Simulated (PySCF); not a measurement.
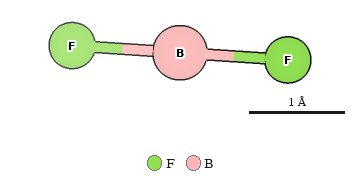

**Figure 1.** The structure as given in the input (ball-and-stick view, seen at a tilt). Bond lengths as drawn: B–F 1.23 Å.

**Frequency calculation of BF$_{2}$ (charge +1)**

System: BF$_{2}$, charge +1.
Method: PBE0/def2-TZVP, RKS, dispersion D4 (PySCF 2.14.0).

The geometry was optimised with PBE0-D4/def2-TZVP symmetrised.

The input (calc.py):
```python
from pyscf import gto, dft, symm
from pyscf.hessian import thermo

mol = gto.Mole()
mol.atom = 'start.xyz'
mol.spin = 0
mol.basis = 'def2-tzvp'
mol.verbose = 3
mol.max_memory = 1860
mol.charge = 1
mol.build()

myscf = dft.RKS(mol)
myscf.xc = 'pbe0'
myscf = myscf.density_fit(auxbasis='def2-universal-jkfit')
myscf.max_cycle = 100
myscf.grids.level = 4
myscf.disp = 'd4'
myscf.conv_tol = 1e-09
myscf.kernel()

energy = myscf.e_tot
print('Final energy', energy)
hess = myscf.Hessian().kernel()
modes = thermo.harmonic_analysis(mol, hess)
thermo.dump_normal_mode(mol, modes)
symm.geom.TOLERANCE = 1e-3  # for the symmetry number
th = thermo.thermo(myscf, modes['freq_au'], 298.15, 101325)
thermo.dump_thermo(mol, th)
```

File start.xyz:
```
3
BF2
F      0.000000     0.000000    -1.226504
B      0.000000     0.000000     0.000000
F      0.000000     0.000000     1.226504
```

Launch command:
```bash
OMP_NUM_THREADS=1 python calc.py
```

The program's output:
```
converged SCF energy = -224.126947312765
Final energy -224.12694731276514

WARN: DFTD4 does not support analytical Hessian, using finite difference.

WARN: Mole.unit (angstrom) is changed to Bohr

Mode                                 0                   1                   2
Irrep
Freq [cm^-1]                      459.3223            459.3223           1037.7667
Reduced mass [au]                  11.9508             11.9508             18.9984
Force const [Dyne/A]                1.4855              1.4855             12.0550
Char temp [K]                     660.8625            660.8625           1493.1153
Normal mode                   x     y     z       x     y     z       x     y     z
       0   F                -0.00 -0.08  0.00   -0.08  0.00  0.00   -0.00 -0.00 -0.16
       1   B                 0.00  0.27  0.00    0.27 -0.00 -0.00    0.00  0.00 -0.00
       2   F                -0.00 -0.08 -0.00   -0.08  0.00 -0.00   -0.00 -0.00  0.16
Mode                                 3
Irrep
Freq [cm^-1]                     2099.3027
Reduced mass [au]                  11.9508
Force const [Dyne/A]               31.0312
Char temp [K]                    3020.4292
Normal mode                   x     y     z
       0   F                 0.00 -0.00  0.08
       1   B                -0.00  0.00 -0.27
       2   F                 0.00 -0.00  0.08
temperature 298.1500 [K]
pressure 101325.00 [Pa]
Rotational constants [GHz] inf 8.84163 8.84163
Symmetry number 2
Zero-point energy (ZPE) 0.00924 [Eh]   24258.557 [J/mol]
                           tot       elec      trans        rot        vib
Entropy [J/mol/K]       221.052      0.000    157.234     57.051      6.767
Cv [J/mol/K]             33.448      0.000     12.472      8.314     12.662
Cp [J/mol/K]             41.763      0.000     20.786      8.314     12.662
Internal energy [J/mol]                      3718.434   2478.956  25687.283
Internal energy [Eh]   -224.11480  -224.12695
Enthalpy [J/mol]                             6197.391   2478.956  25687.283
Enthalpy [Eh]          -224.11386
Gibbs free energy [J/mol]                  -40681.965 -14530.874  23669.717
Gibbs free energy [Eh] -224.13896
```

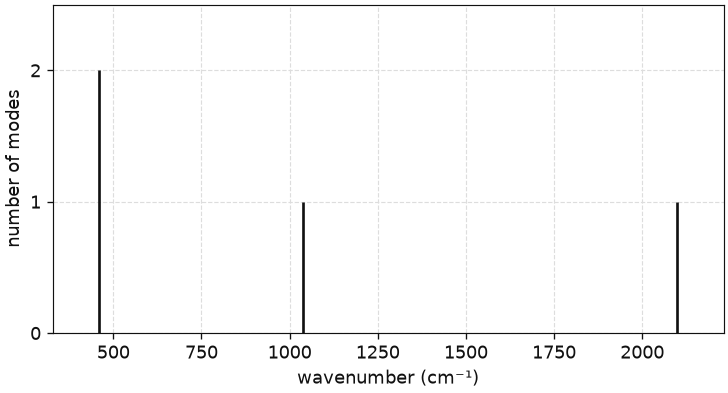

**Figure 2.** Harmonic vibrational wavenumbers from the force constants; neighbouring modes closer than 7 cm⁻¹ are counted in one stick. 4 modes from 459 to 2099 cm⁻¹, none imaginary.

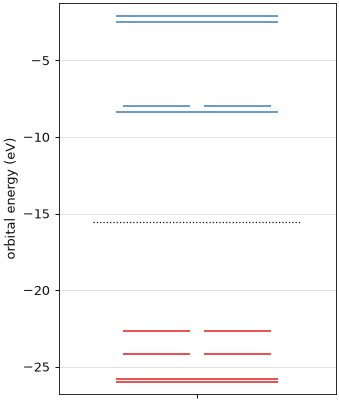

**Figure 3.** Orbital energies near the frontier; the dotted line parts filled from empty levels, and levels within 0.02 eV of each other stand side by side. Highest filled −22.69 eV, lowest empty −8.38 eV, 14.31 eV apart.

Summary:

- outcome: converged
- total energy: −224.126947 hartree
- dispersion energy: −0.000531 hartree
- basis functions: 93
- HOMO: −22.69 eV
- LUMO: −8.38 eV
- zero-point energy: 0.009240 hartree
- wavenumbers, lowest and highest: 459 and 2099 cm⁻¹
- hardware: 1 thread of Arm Neoverse V1, 24 GiB of memory available, shared host
- wall time: 55 s
- peak memory: 1.3 GiB

Notes:

Further notes kept with the run: dipole of an ion depends on the origin.
